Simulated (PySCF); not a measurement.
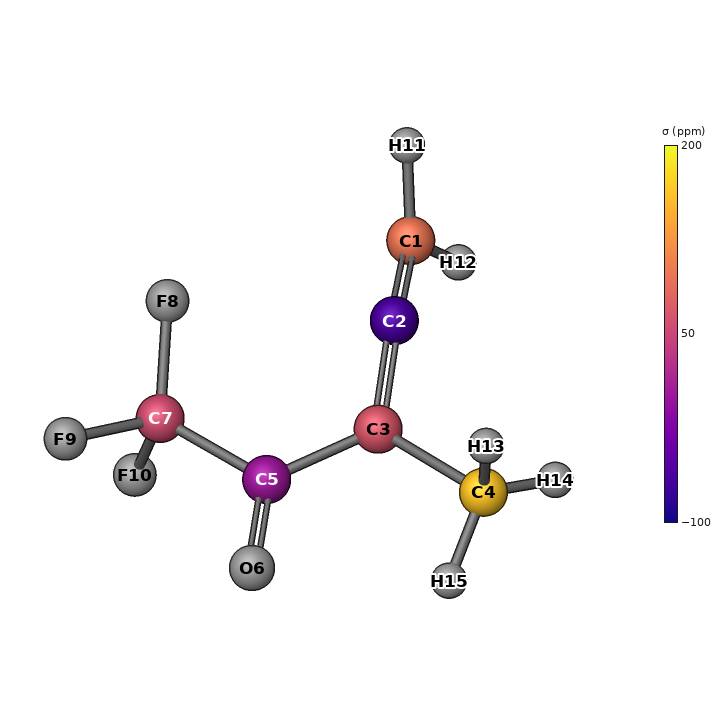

Atoms are coloured by their isotropic NMR shieldings (C only, the others grey). Geometry: a frame of a GFN2-xTB molecular-dynamics simulation, not a minimum. Method: GIAO PBE0/pcSseg-1 NMR shielding, non-relativistic, gas phase (PySCF 2.14.0).

Question: Which C atom is the most shielded (lowest chemical shift)?

Answer: C4 (163.5 ppm).

Question: Which C atom is the least shielded (highest chemical shift)?

Answer: C2 (−63.4 ppm).

Question: How wide is the range of C shifts?

Answer: 226.9 ppm.

List the isotropic NMR shieldings of the C atoms.

```csv
atom,σ (ppm)
C1,97.2
C2,−63.4
C3,68.3
C4,163.5
C5,2.1
C7,59.0
```

Timing: the PBE0/pcSseg-1 NMR shielding run behind this (15 atoms in its input) took 80 s of wall time on one thread (processor not recorded).
